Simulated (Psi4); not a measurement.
**SVWN5/6-31G(d) (spherical functions) run of VF5 (SMILES [F][V]([F])([F])([F])[F])**

Aim: the energy change on altering one bond length of VF5 at SVWN5/6-31G* (spherical functions), from 2 runs. 

The calculation is run with Psi4 1.11.

5 further runs of the same task are left out: 5 that didn't finish.

### 1 The molecule

The species is VF5 (6 atoms), meant as a singlet with charge 0. As SMILES, `[F][V]([F])([F])([F])[F]`. Geometry: relaxed at PBE0-D4/def2-TZVP.

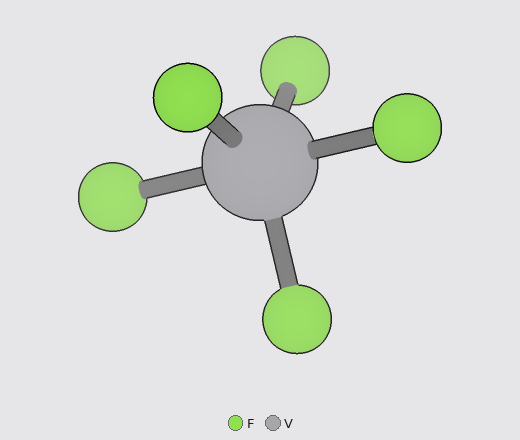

Viewed from a chosen angle; fluorine green, vanadium grey.

### 2 Energy and forces at SVWN5/6-31G(d) (spherical functions)

job.inp reads:

```
memory 2200 MB

molecule molecule1 {
  F     -1.23036289    -2.35973881     1.91262961
  V     -0.00001890     0.00003779     0.00001890
  F      2.89398328    -1.36271930     0.18080900
  F     -2.02389668    -0.83966201    -2.33747783
  F      1.23066524     2.35905850    -1.91329101
  F     -0.87035116     2.20302382     2.15729245
  units bohr
  symmetry c1
}

set globals {
  basis 6-31G*
  reference rks
  puream true
  e_convergence 1e-09
  d_convergence 1e-08
  scf_type pk
  dft_radial_points 99
  dft_spherical_points 590
}

energy_value, wavefunction = gradient("scf", dft_functional={"name": "SVWN5", "x_functionals": {"LDA_X": {}}, "c_functionals": {"LDA_C_VWN": {}}}, return_wfn=True)
```

Run with:

```sh
$ psi4 -n 1 job.inp job.out
```

job.out:

```text
Psi4 1.11 release

gradient() will perform analytic gradient computation.

   => Loading Basis Set <=

    Name: 6-31G*
    Role: ORBITAL
    Keyword: BASIS

         ---------------------------------------------------------
                                   SCF
                              RKS Reference
                        1 Threads,   2098 MiB Core
         ---------------------------------------------------------

  ==> Geometry <==

    Molecular point group: c1
    Full point group: C1

    Geometry (in Bohr), charge = 0, multiplicity = 1:

       Center              X                  Y                   Z               Mass
    ------------   -----------------  -----------------  -----------------  -----------------
         F           -1.230361211928    -2.359747080973     1.912627930626    18.998403162730
         V           -0.000017221928     0.000029519027     0.000017220626    50.943957040000
         F            2.893984958072    -1.362727570973     0.180807320626    18.998403162730
         F           -2.023895001928    -0.839670280973    -2.337479509374    18.998403162730
         F            1.230666918072     2.359050229027    -1.913292689374    18.998403162730
         F           -0.870349481928     2.203015549027     2.157290770626    18.998403162730

  Running in c1 symmetry.

  Rotational constants: A =      0.10290  B =      0.08593  C =      0.08592 [cm^-1]
  Rotational constants: A =   3084.77701  B =   2576.13228  C =   2575.68944 [MHz]
  Nuclear repulsion =  482.341107184706630

  Charge       = 0
  Multiplicity = 1
  Electrons    = 68
  Nalpha       = 34
  Nbeta        = 34

  ==> Algorithm <==

  SCF Algorithm Type is PK.
  DIIS enabled.
  MOM disabled.
  Fractional occupation disabled.
  Guess Type is SAD.
  Energy threshold   = 1.00e-09
  Density threshold  = 1.00e-08
  Integral threshold = 1.00e-12

  ==> Primary Basis <==

  Basis Set: 6-31G*
    Blend: 6-31G*
    Number of shells: 42
    Number of basis functions: 104
    Number of Cartesian functions: 114
    Spherical Harmonics?: true
    Max angular momentum: 3

  ==> DFT Potential <==

   => LibXC <=

    Version 7.1.2

   => Composite Functional: SVWN5 <=

    Slater exchange
    Vosko, Wilk & Nusair (VWN5)

    Deriv               =              1
    GGA                 =          FALSE
    Meta                =          FALSE

    Exchange Hybrid     =          FALSE
    MP2 Hybrid          =          FALSE

   => Exchange Functionals <=

    1.0000         XC_LDA_X

   => Correlation Functionals <=

    1.0000     XC_LDA_C_VWN

   => LibXC Density Thresholds  <==

    XC_LDA_C_VWN:  1.00E-15
    XC_LDA_X:  1.00E-15

   => Molecular Quadrature <=

    Radial Scheme          =       TREUTLER
    Pruning Scheme         =           NONE
    Nuclear Scheme         =       TREUTLER

    Blocking Scheme        =         OCTREE
    BS radius alpha        =              1
    Pruning alpha          =              1
    Radial Points          =             99
    Spherical Points       =            590
    Total Points           =         337611
    Total Blocks           =           2478
    Max Points             =            256
    Max Functions          =            100
    Weights Tolerance      =       1.00E-15

  ==> Integral Setup <==

  Using in-core PK algorithm.
   Calculation information:
      Number of atoms:                   6
      Number of AO shells:              42
      Number of primitives:            118
      Number of atomic orbitals:       114
      Number of basis functions:       104

      Integral cutoff                 1.00e-12
      Number of threads:                 1

  Performing in-core PK
  Using 29817060 doubles for integral storage.
  We computed 347089 shell quartets total.
  Whereas there are 408156 unique shell quartets.

  ==> DiskJK: Disk-Based J/K Matrices <==

    J tasked:                  Yes
    K tasked:                   No
    wK tasked:                  No
    Memory [MiB]:             1375
    Schwarz Cutoff:          1E-12

  Cached 100.0% of DFT collocation blocks in 0.194 [GiB].

  Minimum eigenvalue in the overlap matrix is 2.3555226066E-02.
  Reciprocal condition number of the overlap matrix is 7.3020106574E-03.
    Using symmetric orthogonalization.

  ==> Pre-Iterations <==

  SCF Guess: Superposition of Atomic Densities via on-the-fly atomic UHF (no occupation information).

   -------------------------
    Irrep   Nso     Nmo
   -------------------------
     A        104     104
   -------------------------
    Total     104     104
   -------------------------

  ==> Iterations <==

                        Total Energy        Delta E     RMS |[F,P]|

   @RKS iter SAD: -1436.90076669939253   -1.43690e+03   0.00000e+00
   @RKS iter   1: -1437.97839797930988   -1.07763e+00   6.18315e-03 DIIS/ADIIS
   @RKS iter   2: -1436.51012056210493    1.46828e+00   2.28273e-02 DIIS/ADIIS
   @RKS iter   3: -1437.94953274885142   -1.43941e+00   5.57359e-03 DIIS/ADIIS
   @RKS iter   4: -1438.05154902262734   -1.02016e-01   3.81242e-03 DIIS/ADIIS
   @RKS iter   5: -1438.09061685446750   -3.90678e-02   1.78442e-03 DIIS/ADIIS
   @RKS iter   6: -1438.10253037905773   -1.19135e-02   5.46753e-04 DIIS/ADIIS
   @RKS iter   7: -1438.10365820637594   -1.12783e-03   4.76119e-05 DIIS
   @RKS iter   8: -1438.10366783180962   -9.62543e-06   7.13385e-06 DIIS
   @RKS iter   9: -1438.10366796969561   -1.37886e-07   4.36526e-06 DIIS
   @RKS iter  10: -1438.10366804566775   -7.59721e-08   7.98536e-07 DIIS
   @RKS iter  11: -1438.10366804743671   -1.76897e-09   5.10666e-07 DIIS
   @RKS iter  12: -1438.10366804856835   -1.13164e-09   1.15263e-08 DIIS
   @RKS iter  13: -1438.10366804857358   -5.22959e-12   2.68349e-09 DIIS
  Energy and wave function converged.

  ==> Post-Iterations <==

   Electrons on quadrature grid:
      Ntotal   =   68.0000052466 ; deviation = 5.247e-06

    Orbital Energies [Eh]
    ---------------------

    Doubly Occupied:

       1A   -195.352795     2A    -24.150319     3A    -24.150268
       4A    -24.150250     5A    -24.122168     6A    -24.122160
       7A    -22.005349     8A    -18.626807     9A    -18.626806
      10A    -18.626590    11A     -2.653357    12A     -1.742010
      13A     -1.742008    14A     -1.738758    15A     -1.102123
      16A     -1.085230    17A     -1.085196    18A     -1.074938
      19A     -1.051912    20A     -0.485862    21A     -0.480556
      22A     -0.480538    23A     -0.469368    24A     -0.469365
      25A     -0.448766    26A     -0.422255    27A     -0.422248
      28A     -0.419197    29A     -0.401665    30A     -0.376587
      31A     -0.376587    32A     -0.376480    33A     -0.360601
      34A     -0.360563

    Virtual:

      35A     -0.220545    36A     -0.220542    37A     -0.177677
      38A     -0.177641    39A     -0.095724    40A     -0.003089
      41A      0.036272    42A      0.036281    43A      0.044505
      44A      0.199348    45A      0.242882    46A      0.242930
      47A      0.287003    48A      0.794952    49A      0.794957
      50A      0.909623    51A      0.909663    52A      1.041446
      53A      1.041486    54A      1.051316    55A      1.056026
      56A      1.089129    57A      1.109289    58A      1.109319
      59A      1.124396    60A      1.204537    61A      1.204544
      62A      1.234650    63A      1.234754    64A      1.279110
      65A      1.279117    66A      1.289188    67A      1.317018
      68A      1.411362    69A      1.491815    70A      1.491856
      71A      1.520348    72A      1.520350    73A      1.600833
      74A      1.638368    75A      1.650288    76A      1.697499
      77A      1.697518    78A      1.703897    79A      1.717891
      80A      1.731554    81A      1.731580    82A      1.734624
      83A      1.734635    84A      1.791626    85A      1.791718
      86A      1.797348    87A      1.803897    88A      1.804034
      89A      1.888315    90A      1.888474    91A      1.975361
      92A      2.006587    93A      2.093164    94A      2.093350
      95A      2.211405    96A      2.211632    97A      2.313892
      98A      2.561778    99A      2.561797   100A      2.563364
     101A      2.563369   102A      2.604150   103A      2.609013
     104A      3.440012

    Final Occupation by Irrep:
              A
    DOCC [    34 ]
    NA   [    34 ]
    NB   [    34 ]

  @RKS Final Energy: -1438.10366804857358

   => Energetics <=

    Nuclear Repulsion Energy =            482.3411071847066296
    One-Electron Energy =               -2951.1616543965801611
    Two-Electron Energy =                1122.8882640665783583
    DFT Exchange-Correlation Energy =     -92.1713849032784935
    Empirical Dispersion Energy =           0.0000000000000000
    VV10 Nonlocal Energy =                  0.0000000000000000
    Total Energy =                      -1438.1036680485735815

Computation Completed

Properties will be evaluated at   0.000000,   0.000000,   0.000000 [a0]

Properties computed using the SCF density matrix

 Multipole Moments:

 ------------------------------------------------------------------------------------
     Multipole            Electronic (a.u.)      Nuclear  (a.u.)        Total (a.u.)
 ------------------------------------------------------------------------------------

 L = 1.  Multiply by 2.5417464519 to convert [e a0] to [Debye]
 Dipole X            :         -0.0000971            0.0000195           -0.0000776
 Dipole Y            :          0.0002175           -0.0000335            0.0001841
 Dipole Z            :          0.0001700           -0.0000195            0.0001504
 Magnitude           :                                                    0.0002501

 ------------------------------------------------------------------------------------

	total time  =         12 seconds =       0.20 minutes

         ------------------------------------------------------------
                                   SCF GRAD
         ------------------------------------------------------------

  ==> Geometry <==

    Molecular point group: c1
    Full point group: C1

    Geometry (in Bohr), charge = 0, multiplicity = 1:

       Center              X                  Y                   Z               Mass
    ------------   -----------------  -----------------  -----------------  -----------------
         F           -1.230361211928    -2.359747080973     1.912627930626    18.998403162730
         V           -0.000017221928     0.000029519027     0.000017220626    50.943957040000
         F            2.893984958072    -1.362727570973     0.180807320626    18.998403162730
         F           -2.023895001928    -0.839670280973    -2.337479509374    18.998403162730
         F            1.230666918072     2.359050229027    -1.913292689374    18.998403162730
         F           -0.870349481928     2.203015549027     2.157290770626    18.998403162730

  Nuclear repulsion =  482.341107184706630

  ==> Basis Set <==

  Basis Set: 6-31G*
    Blend: 6-31G*
    Number of shells: 42
    Number of basis functions: 104
    Number of Cartesian functions: 114
    Spherical Harmonics?: true
    Max angular momentum: 3

  ==> DirectJKGrad: Integral-Direct SCF Gradients <==

    Gradient:                    1
    J tasked:                  Yes
    K tasked:                   No
    wK tasked:                  No
    Integrals threads:           1
    Schwarz Cutoff:          1E-12

  ==> DFT Potential <==

   => LibXC <=

    Version 7.1.2

   => Composite Functional: SVWN5 <=

    Slater exchange
    Vosko, Wilk & Nusair (VWN5)

    Deriv               =              1
    GGA                 =          FALSE
    Meta                =          FALSE

    Exchange Hybrid     =          FALSE
    MP2 Hybrid          =          FALSE

   => Exchange Functionals <=

    1.0000         XC_LDA_X

   => Correlation Functionals <=

    1.0000     XC_LDA_C_VWN

   => LibXC Density Thresholds  <==

    XC_LDA_C_VWN:  1.00E-15
    XC_LDA_X:  1.00E-15

   => Molecular Quadrature <=

    Radial Scheme          =       TREUTLER
    Pruning Scheme         =           NONE
    Nuclear Scheme         =       TREUTLER

    Blocking Scheme        =         OCTREE
    BS radius alpha        =              1
    Pruning alpha          =              1
    Radial Points          =             99
    Spherical Points       =            590
    Total Points           =         337611
    Total Blocks           =           2478
    Max Points             =            256
    Max Functions          =            100
    Weights Tolerance      =       1.00E-15

  -Total Gradient:
     Atom            X                  Y                   Z
    ------   -----------------  -----------------  -----------------
       1       -0.003913667816    -0.007514162353     0.006083457196
       2       -0.000002545885     0.000009008264     0.000004632122
       3        0.006985493578    -0.003286386356     0.000440501667
       4       -0.004875506668    -0.002046595077    -0.005659057490
       5        0.003918464578     0.007502883887    -0.006091454667
       6       -0.002122433688     0.005367359294     0.005254907343

	total time  =         12 seconds =       0.20 minutes

    Psi4 run time: 0:00:24.63
```

Run time: 26 s. Hardware: 1 thread of AMD EPYC 7R43 (Zen 3), shared host; peak memory 0.67 GiB.

(Continued in part 2 of 2.)
